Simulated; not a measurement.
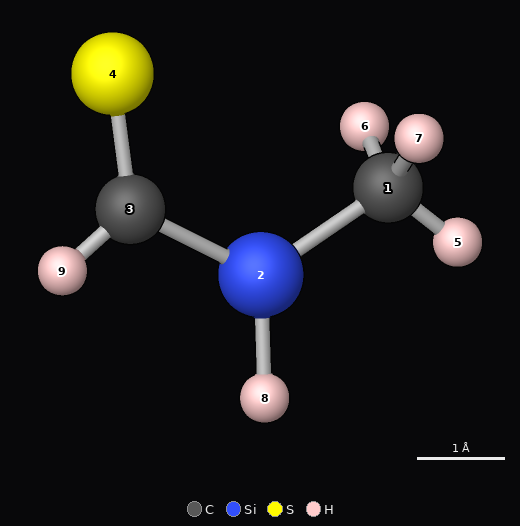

**Figure 1.** The structure as given in the input (ball-and-stick view, seen at a tilt; atoms are numbered from 1 in the order of the input). Bond lengths as drawn: C–H 1.08 to 1.09 Å, C–S 1.60 Å, C–Si 1.81 to 1.84 Å and H–Si 1.43 Å.

# Nudged elastic band, with input and output: C$_{2}$H$_{5}$SSi (charge +1) (part 1 of 2)

System: C$_{2}$H$_{5}$SSi, charge +1.
Method: RHF/STO-3G.

The run did not end well. It belongs to a series of runs on one base structure; here: band between the two ends.

### Input
```yaml
crystal:
  periodic: [false, false, false]
  atoms:
    - { symbol: C, position_ang: [0.022934, 0.113604, -1.440192] }
    - { symbol: Si, position_ang: [-0.176274, -0.664537, 0.219939] }
    - { symbol: C, position_ang: [0.079512, 0.263294, 1.755603] }
    - { symbol: S, position_ang: [0.49058, 1.80338, 1.828327] }
    - { symbol: H, position_ang: [-0.161045, -0.600567, -2.233212] }
    - { symbol: H, position_ang: [-0.668387, 0.94427, -1.547406] }
    - { symbol: H, position_ang: [1.028664, 0.508601, -1.547888] }
    - { symbol: H, position_ang: [-0.545082, -2.046645, 0.306068] }
    - { symbol: H, position_ang: [-0.070902, -0.321391, 2.658751] }
total_charge: 1
basis:
  gaussian: { orbitals: STO-3G }
hamiltonian:
  xc: hf
neb:
  order_check: false
  images: 5
  f_tol: 0.05
  max_iterations: 60
  optimiser: fire
  climbing: immediate
  final_atoms:
    - { symbol: C, position_ang: [0.02969423, 0.12628434, -1.4343327] }
    - { symbol: Si, position_ang: [-0.17310444, -0.65335508, 0.22211658] }
    - { symbol: C, position_ang: [0.07764306, 0.26379054, 1.76454405] }
    - { symbol: S, position_ang: [0.49559367, 1.8019629, 1.83950459] }
    - { symbol: H, position_ang: [-0.91043315, 0.08017445, -1.97714795] }
    - { symbol: H, position_ang: [0.76746524, -0.42243414, -2.01246208] }
    - { symbol: H, position_ang: [0.33968484, 1.16098879, -1.35248109] }
    - { symbol: H, position_ang: [-0.54536166, -2.03548189, 0.2849732] }
    - { symbol: H, position_ang: [-0.08118179, -0.3219209, 2.6652754] }
  initial_path:
    images:
      - { positions_ang: [[0.022934, 0.113604, -1.440192], [-0.176274, -0.664537, 0.219939], [0.079512, 0.263294, 1.755603], [0.49058, 1.80338, 1.828327], [-0.161045, -0.600567, -2.233212], [-0.668387, 0.94427, -1.547406], [1.028664, 0.508601, -1.547888], [-0.545082, -2.046645, 0.306068], [-0.070902, -0.321391, 2.658751]] }
      - { positions_ang: [[0.11003984, 0.17841739, -1.451905], [-0.18861335, -0.64043596, 0.17517058], [0.08348386, 0.27428281, 1.74234895], [0.57841255, 1.79764949, 1.80100222], [-0.08415598, -0.49039755, -2.2811649], [-0.89762691, 0.63920098, -1.37816607], [1.13694728, 0.51717087, -1.52415575], [-0.63417504, -2.00299936, 0.25730147], [-0.10431225, -0.27287967, 2.6595585]] }
      - { positions_ang: [[0.19714567, 0.24323078, -1.463618], [-0.20095271, -0.61633492, 0.13040217], [0.08745572, 0.28527163, 1.72909489], [0.66624511, 1.79191898, 1.77367745], [-0.00726695, -0.38022811, -2.3291178], [-1.12686681, 0.33413196, -1.20892615], [1.24523056, 0.52574074, -1.50042351], [-0.72326808, -1.95935371, 0.20853495], [-0.13772251, -0.22436834, 2.66036599]] }
      - { positions_ang: [[0.28425151, 0.30804417, -1.475331], [-0.21329206, -0.59223387, 0.08563375], [0.09142758, 0.29626044, 1.71584084], [0.75407766, 1.78618847, 1.74635267], [0.06962207, -0.27005866, -2.37707069], [-1.35610672, 0.02906294, -1.03968622], [1.35351384, 0.5343106, -1.47669126], [-0.81236112, -1.91570807, 0.15976842], [-0.17113276, -0.17585702, 2.66117349]] }
      - { positions_ang: [[0.19939908, 0.24745756, -1.4616649], [-0.19989619, -0.61260761, 0.13112803], [0.08683274, 0.28543714, 1.73207524], [0.66791633, 1.79144661, 1.77740331], [-0.257063, -0.15331429, -2.24376311], [-0.6482494, -0.12143609, -1.36394484], [1.01557084, 0.74320333, -1.43528787], [-0.7233613, -1.95563268, 0.20150335], [-0.1411491, -0.22454498, 2.66254079]] }
      - { positions_ang: [[0.11454666, 0.18687095, -1.4479988], [-0.18650032, -0.63298134, 0.1766223], [0.0822379, 0.27461384, 1.74830965], [0.581755, 1.79670476, 1.80845395], [-0.58374808, -0.03656992, -2.11045553], [0.05960792, -0.27193512, -1.68820346], [0.67762784, 0.95209606, -1.39388448], [-0.63436148, -1.99555728, 0.24323828], [-0.11116544, -0.27323294, 2.66390809]] }
      - { positions_ang: [[0.02969423, 0.12628434, -1.4343327], [-0.17310444, -0.65335508, 0.22211658], [0.07764306, 0.26379054, 1.76454405], [0.49559367, 1.8019629, 1.83950459], [-0.91043315, 0.08017445, -1.97714795], [0.76746524, -0.42243414, -2.01246208], [0.33968484, 1.16098879, -1.35248109], [-0.54536166, -2.03548189, 0.2849732], [-0.08118179, -0.3219209, 2.6652754]] }
```

Run on 1 thread of AMD EPYC (Zen 5), 16 GiB of memory available, shared host.

Run as:
```bash
dft run input.yaml --threads 1 --pin off --max-ram 2048MiB --backend cpu --events-out ev --progress --plain --runs-dir out
```

### The program's output
```
Engine: dft, x86_64-unknown-linux-gnu
Functional definition: HF
  exchange = exact_x
  correlation = 0
442 factors; integrals over basis functions are off by at most 8.8e-6 eV
mean field evaluation 1: about -20576.3115 eV, gradient 2.4e1 eV
mean field evaluation 2: about -20576.3658 eV, gradient 2.4e1 eV
mean field evaluation 4: about -20579.0119 eV, gradient 2.2e0 eV
mean field evaluation 8: about -20579.0612 eV, gradient 6.6e-5 eV
mean field -20579.06015339 eV, -756.2665116492 hartree, gradient 1.9e-5 eV, S^2 0.000000; 0 other end points of the search recorded, 0 dependent functions left out
the calculation of the forces begins
reference -20579.06015339 eV, -756.2665116492 hartree; 23, 23 occupied and 10, 10 virtual orbitals, 442 factors
442 factors; integrals over basis functions are off by at most 1.6e-5 eV
mean field evaluation 16: about -20576.3919 eV, gradient 2.4e1 eV
mean field -20579.08080898 eV, -756.2672707280 hartree, gradient 1.9e-5 eV, S^2 0.000000; 0 other end points of the search recorded, 0 dependent functions left out
[... from here on the field's lines of each further geometry are left out, up to the last ...]
NEB iter   1: max|band force component| = 1.326e2 eV/Å  barrier→ = 29.9348 eV  barrier← = 29.9555 eV  CI = image 5  Δτ_max = 0.2000 Å  (289 SCF iters)
NEB iter   2: max|band force component| = 2.321e1 eV/Å  barrier→ = 10.3242 eV  barrier← = 10.3448 eV  CI = image 5  Δτ_max = 0.2000 Å  (157 SCF iters)
NEB iter   3: max|band force component| = 1.548e1 eV/Å  barrier→ = 7.7000 eV  barrier← = 7.7207 eV  CI = image 5  Δτ_max = 0.2000 Å  (157 SCF iters)
NEB iter   4: max|band force component| = 1.014e1 eV/Å  barrier→ = 7.7139 eV  barrier← = 7.7345 eV  CI = image 5  Δτ_max = 0.0517 Å  (155 SCF iters)
NEB iter   5: max|band force component| = 5.690e0 eV/Å  barrier→ = 7.0253 eV  barrier← = 7.0460 eV  CI = image 5  Δτ_max = 0.0690 Å  (155 SCF iters)
NEB iter   6: max|band force component| = 7.249e0 eV/Å  barrier→ = 7.0920 eV  barrier← = 7.1127 eV  CI = image 5  Δτ_max = 0.0645 Å  (151 SCF iters)
NEB iter   7: max|band force component| = 6.497e0 eV/Å  barrier→ = 7.5624 eV  barrier← = 7.5831 eV  CI = image 5  Δτ_max = 0.0892 Å  (147 SCF iters)
NEB iter   8: max|band force component| = 4.967e0 eV/Å  barrier→ = 7.6292 eV  barrier← = 7.6498 eV  CI = image 5  Δτ_max = 0.1066 Å  (144 SCF iters)
NEB iter   9: max|band force component| = 3.016e0 eV/Å  barrier→ = 7.6037 eV  barrier← = 7.6243 eV  CI = image 5  Δτ_max = 0.1112 Å  (155 SCF iters)
NEB iter  10: max|band force component| = 3.775e0 eV/Å  barrier→ = 7.8848 eV  barrier← = 7.9055 eV  CI = image 5  Δτ_max = 0.1126 Å  (154 SCF iters)
NEB iter  11: max|band force component| = 6.044e0 eV/Å  barrier→ = 8.1190 eV  barrier← = 8.1397 eV  CI = image 5  Δτ_max = 0.0315 Å  (157 SCF iters)
NEB iter  12: max|band force component| = 4.277e0 eV/Å  barrier→ = 7.7957 eV  barrier← = 7.8163 eV  CI = image 5  Δτ_max = 0.0521 Å  (155 SCF iters)
NEB iter  13: max|band force component| = 2.781e0 eV/Å  barrier→ = 7.4511 eV  barrier← = 7.4717 eV  CI = image 5  Δτ_max = 0.0543 Å  (148 SCF iters)
NEB iter  14: max|band force component| = 3.764e0 eV/Å  barrier→ = 7.3166 eV  barrier← = 7.3372 eV  CI = image 5  Δτ_max = 0.0510 Å  (147 SCF iters)
NEB iter  15: max|band force component| = 5.434e0 eV/Å  barrier→ = 7.3524 eV  barrier← = 7.3731 eV  CI = image 5  Δτ_max = 0.0610 Å  (147 SCF iters)
NEB iter  16: max|band force component| = 5.379e0 eV/Å  barrier→ = 7.3028 eV  barrier← = 7.3235 eV  CI = image 5  Δτ_max = 0.0302 Å  (152 SCF iters)
NEB iter  17: max|band force component| = 2.918e0 eV/Å  barrier→ = 7.1158 eV  barrier← = 7.1365 eV  CI = image 5  Δτ_max = 0.0463 Å  (147 SCF iters)
NEB iter  18: max|band force component| = 2.970e0 eV/Å  barrier→ = 7.0351 eV  barrier← = 7.0557 eV  CI = image 5  Δτ_max = 0.0542 Å  (149 SCF iters)
NEB iter  19: max|band force component| = 3.315e0 eV/Å  barrier→ = 7.0485 eV  barrier← = 7.0692 eV  CI = image 5  Δτ_max = 0.0568 Å  (149 SCF iters)
NEB iter  20: max|band force component| = 2.761e0 eV/Å  barrier→ = 6.9639 eV  barrier← = 6.9846 eV  CI = image 5  Δτ_max = 0.0669 Å  (152 SCF iters)
NEB iter  21: max|band force component| = 2.128e0 eV/Å  barrier→ = 6.8916 eV  barrier← = 6.9122 eV  CI = image 5  Δτ_max = 0.0129 Å  (153 SCF iters)
NEB iter  22: max|band force component| = 2.062e0 eV/Å  barrier→ = 6.8561 eV  barrier← = 6.8768 eV  CI = image 5  Δτ_max = 0.0233 Å  (150 SCF iters)
NEB iter  23: max|band force component| = 1.841e0 eV/Å  barrier→ = 6.8188 eV  barrier← = 6.8395 eV  CI = image 5  Δτ_max = 0.0304 Å  (147 SCF iters)
NEB iter  24: max|band force component| = 1.493e0 eV/Å  barrier→ = 6.7925 eV  barrier← = 6.8132 eV  CI = image 5  Δτ_max = 0.0352 Å  (148 SCF iters)
NEB iter  25: max|band force component| = 1.438e0 eV/Å  barrier→ = 6.7617 eV  barrier← = 6.7823 eV  CI = image 5  Δτ_max = 0.0393 Å  (146 SCF iters)
NEB iter  26: max|band force component| = 1.122e0 eV/Å  barrier→ = 6.7251 eV  barrier← = 6.7457 eV  CI = image 5  Δτ_max = 0.0429 Å  (145 SCF iters)
NEB iter  27: max|band force component| = 1.124e0 eV/Å  barrier→ = 6.6927 eV  barrier← = 6.7134 eV  CI = image 5  Δτ_max = 0.0503 Å  (146 SCF iters)
NEB iter  28: max|band force component| = 1.178e0 eV/Å  barrier→ = 6.6484 eV  barrier← = 6.6690 eV  CI = image 5  Δτ_max = 0.0580 Å  (144 SCF iters)
NEB iter  29: max|band force component| = 9.713e-1 eV/Å  barrier→ = 6.5968 eV  barrier← = 6.6174 eV  CI = image 5  Δτ_max = 0.0655 Å  (146 SCF iters)
NEB iter  30: max|band force component| = 9.677e-1 eV/Å  barrier→ = 6.5613 eV  barrier← = 6.5820 eV  CI = image 5  Δτ_max = 0.0740 Å  (147 SCF iters)
NEB iter  31: max|band force component| = 9.980e-1 eV/Å  barrier→ = 6.5311 eV  barrier← = 6.5518 eV  CI = image 5  Δτ_max = 0.0839 Å  (148 SCF iters)
NEB iter  32: max|band force component| = 1.036e0 eV/Å  barrier→ = 6.4994 eV  barrier← = 6.5201 eV  CI = image 5  Δτ_max = 0.0120 Å  (149 SCF iters)
NEB iter  33: max|band force component| = 6.626e-1 eV/Å  barrier→ = 6.4901 eV  barrier← = 6.5108 eV  CI = image 5  Δτ_max = 0.0189 Å  (154 SCF iters)
NEB iter  34: max|band force component| = 8.015e-1 eV/Å  barrier→ = 6.4863 eV  barrier← = 6.5070 eV  CI = image 5  Δτ_max = 0.0234 Å  (151 SCF iters)
NEB iter  35: max|band force component| = 4.577e-1 eV/Å  barrier→ = 6.4760 eV  barrier← = 6.4967 eV  CI = image 5  Δτ_max = 0.0275 Å  (150 SCF iters)
NEB iter  36: max|band force component| = 5.444e-1 eV/Å  barrier→ = 6.4695 eV  barrier← = 6.4901 eV  CI = image 5  Δτ_max = 0.0290 Å  (149 SCF iters)
NEB iter  37: max|band force component| = 5.425e-1 eV/Å  barrier→ = 6.4607 eV  barrier← = 6.4813 eV  CI = image 5  Δτ_max = 0.0080 Å  (145 SCF iters)
NEB iter  38: max|band force component| = 3.572e-1 eV/Å  barrier→ = 6.4578 eV  barrier← = 6.4784 eV  CI = image 5  Δτ_max = 0.0116 Å  (155 SCF iters)
NEB iter  39: max|band force component| = 4.258e-1 eV/Å  barrier→ = 6.4561 eV  barrier← = 6.4768 eV  CI = image 5  Δτ_max = 0.0161 Å  (154 SCF iters)
NEB iter  40: max|band force component| = 3.532e-1 eV/Å  barrier→ = 6.4521 eV  barrier← = 6.4728 eV  CI = image 5  Δτ_max = 0.0199 Å  (150 SCF iters)
NEB iter  41: max|band force component| = 3.077e-1 eV/Å  barrier→ = 6.4485 eV  barrier← = 6.4692 eV  CI = image 5  Δτ_max = 0.0207 Å  (149 SCF iters)
NEB iter  42: max|band force component| = 3.329e-1 eV/Å  barrier→ = 6.4444 eV  barrier← = 6.4651 eV  CI = image 5  Δτ_max = 0.0223 Å  (149 SCF iters)
NEB iter  43: max|band force component| = 2.877e-1 eV/Å  barrier→ = 6.4400 eV  barrier← = 6.4607 eV  CI = image 5  Δτ_max = 0.0279 Å  (149 SCF iters)
NEB iter  44: max|band force component| = 3.143e-1 eV/Å  barrier→ = 6.4355 eV  barrier← = 6.4561 eV  CI = image 5  Δτ_max = 0.0338 Å  (149 SCF iters)
NEB iter  45: max|band force component| = 1.853e-1 eV/Å  barrier→ = 6.4302 eV  barrier← = 6.4508 eV  CI = image 5  Δτ_max = 0.0382 Å  (149 SCF iters)
NEB iter  46: max|band force component| = 2.850e-1 eV/Å  barrier→ = 6.4258 eV  barrier← = 6.4465 eV  CI = image 5  Δτ_max = 0.0088 Å  (148 SCF iters)
NEB iter  47: max|band force component| = 3.560e-1 eV/Å  barrier→ = 6.4257 eV  barrier← = 6.4464 eV  CI = image 5  Δτ_max = 0.0019 Å  (151 SCF iters)
NEB iter  48: max|band force component| = 1.427e-1 eV/Å  barrier→ = 6.4247 eV  barrier← = 6.4453 eV  CI = image 5  Δτ_max = 0.0024 Å  (153 SCF iters)
NEB iter  49: max|band force component| = 2.093e-1 eV/Å  barrier→ = 6.4246 eV  barrier← = 6.4453 eV  CI = image 5  Δτ_max = 0.0003 Å  (153 SCF iters)
NEB iter  50: max|band force component| = 1.741e-1 eV/Å  barrier→ = 6.4245 eV  barrier← = 6.4452 eV  CI = image 5  Δτ_max = 0.0005 Å  (148 SCF iters)
NEB iter  51: max|band force component| = 1.103e-1 eV/Å  barrier→ = 6.4244 eV  barrier← = 6.4450 eV  CI = image 5  Δτ_max = 0.0006 Å  (149 SCF iters)
NEB iter  52: max|band force component| = 9.769e-2 eV/Å  barrier→ = 6.4242 eV  barrier← = 6.4449 eV  CI = image 5  Δτ_max = 0.0006 Å  (150 SCF iters)
NEB iter  53: max|band force component| = 9.451e-2 eV/Å  barrier→ = 6.4241 eV  barrier← = 6.4448 eV  CI = image 5  Δτ_max = 0.0008 Å  (151 SCF iters)
NEB iter  54: max|band force component| = 1.037e-1 eV/Å  barrier→ = 6.4241 eV  barrier← = 6.4447 eV  CI = image 5  Δτ_max = 0.0009 Å  (151 SCF iters)
NEB iter  55: max|band force component| = 1.269e-1 eV/Å  barrier→ = 6.4240 eV  barrier← = 6.4446 eV  CI = image 5  Δτ_max = 0.0011 Å  (150 SCF iters)
NEB iter  56: max|band force component| = 1.105e-1 eV/Å  barrier→ = 6.4238 eV  barrier← = 6.4445 eV  CI = image 5  Δτ_max = 0.0014 Å  (153 SCF iters)
NEB iter  57: max|band force component| = 9.186e-2 eV/Å  barrier→ = 6.4235 eV  barrier← = 6.4442 eV  CI = image 5  Δτ_max = 0.0018 Å  (153 SCF iters)
NEB iter  58: max|band force component| = 8.894e-2 eV/Å  barrier→ = 6.4233 eV  barrier← = 6.4439 eV  CI = image 5  Δτ_max = 0.0023 Å  (154 SCF iters)
```

The run behind this (9 atoms in its input) lasted 61 s of wall time on one thread of AMD EPYC 9R45 (Zen 5). The machine was shared, and the program was a development build.
